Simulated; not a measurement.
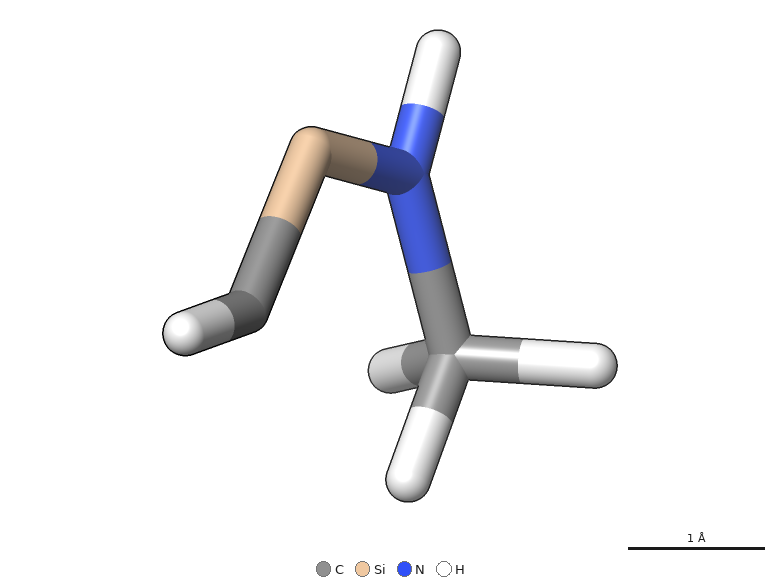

The picture shows the input geometry.

The calculation was set up as follows.

```yaml
crystal:
  periodic: [false, false, false]
  atoms:
    - {symbol: C, position_ang: [-0.302977, 1.259286, -1.113813]}
    - {symbol: Si, position_ang: [0.920117, 0.456922, -0.796042]}
    - {symbol: N, position_ang: [0.834159, -0.379107, 0.044159]}
    - {symbol: C, position_ang: [-0.414581, -0.560870, 0.704553]}
    - {symbol: H, position_ang: [-0.524862, 1.821274, -1.597043]}
    - {symbol: H, position_ang: [1.741407, -0.782307, 0.133904]}
    - {symbol: H, position_ang: [-0.669903, -1.524641, 0.408308]}
    - {symbol: H, position_ang: [-1.345743, -0.122762, 0.521509]}
    - {symbol: H, position_ang: [-0.237617, -0.167795, 1.694466]}
basis:
  gaussian: {orbitals: def2-SVP}
hamiltonian: {xc: pbe, dispersion: d4}
relax: {f_tol: 0.03, max_steps: 250}
```

Command:

```sh
dft run in.yaml --threads 2 --pin off --events-out ev --progress --plain --max-ram 4352MiB
```

What the program printed (its end):

```
mean field -11505.43074741 eV, -422.8167813064 hartree, gradient 2.6e-5 eV, S^2 0.000000; 1 other end points of the search recorded, 0 dependent functions left out
the calculation of the forces begins
reference -11505.43078009 eV, -422.8167825073 hartree; 19, 19 occupied and 66, 66 virtual orbitals, 974 factors
Total energy: -11505.60106244 eV, -422.8230402681 hartree
Atom 0 at    -0.288582     1.675271    -1.998516 Å, force    -0.016679     0.017926     0.005257 eV/Å
Atom 1 at     0.685373     0.995547    -0.813318 Å, force    -0.001286    -0.010797     0.011751 eV/Å
Atom 2 at     0.699811    -0.444671     0.132491 Å, force     0.015166     0.003695    -0.009475 eV/Å
Atom 3 at    -0.355761    -0.908360     1.026105 Å, force    -0.016002    -0.002347     0.005931 eV/Å
Atom 4 at    -0.375391     2.707537    -2.380324 Å, force     0.012181    -0.014699    -0.006973 eV/Å
Atom 5 at     1.598812    -0.917824     0.254188 Å, force     0.000827     0.002551    -0.000094 eV/Å
Atom 6 at    -0.557693    -1.990883     0.869414 Å, force     0.004288     0.010707    -0.000913 eV/Å
Atom 7 at    -1.293296    -0.361527     0.807883 Å, force     0.003750    -0.006205     0.006921 eV/Å
Atom 8 at    -0.113273    -0.755090     2.102078 Å, force    -0.002244    -0.000831    -0.012405 eV/Å
Dipole moment:     0.202236    -0.373113     0.573471 e Å
```

Timing: the calculation behind this (9 atoms in its input) needed 30 s of wall time on 2 threads of Arm Neoverse V2. The host was shared with other jobs. The program was a development build.
